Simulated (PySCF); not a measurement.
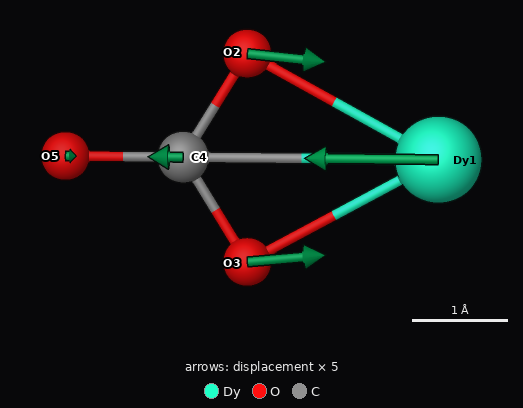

This is a relaxation of DyCO₃ (charge +2). The starting structure is drawn; green arrows show the displacements, 5 times their true length. The two geometries are superimposed by the best rigid fit.

A ball-and-stick model, seen face on.

Method: PySCF 2.14.0, RKS PBE0, Dy lcecp-2-SVP with ECP54, O def2-SVP, C def2-SVP; non-relativistic Hamiltonian with scalar-relativistic core potentials; density fitting. Settings: symmetry kept (C2v).

Question: What did the optimiser do to the structure, and how much energy did it gain?

Answer: The atom that moves furthest after the best rigid fit is Dy1 (0.29 Å). Largest moves by element: Dy 0.29 Å, O 0.17 Å, C 0.08 Å. Near-neighbour distances that change, for instance: Dy1–O2 2.307 → 1.909 Å, Dy1–C4 2.708 → 2.499 Å, O2–C4 1.293 → 1.426 Å, C4–O5 1.250 → 1.148 Å. Among the angles between lasting bonds that change: O2–C4–O3 116.6° → 98.9°, O2–Dy1–O3 56.9° → 69.2°, O2–C4–O5 121.7° → 130.5°. The energy falls by 2.922 eV in 8 geometry steps. The largest force component goes from 7.2 to 0.0027 eV/Å. Cost: 48 s on 2 threads of Arm Neoverse V1, on a shared host, peak memory 0.69 GiB.
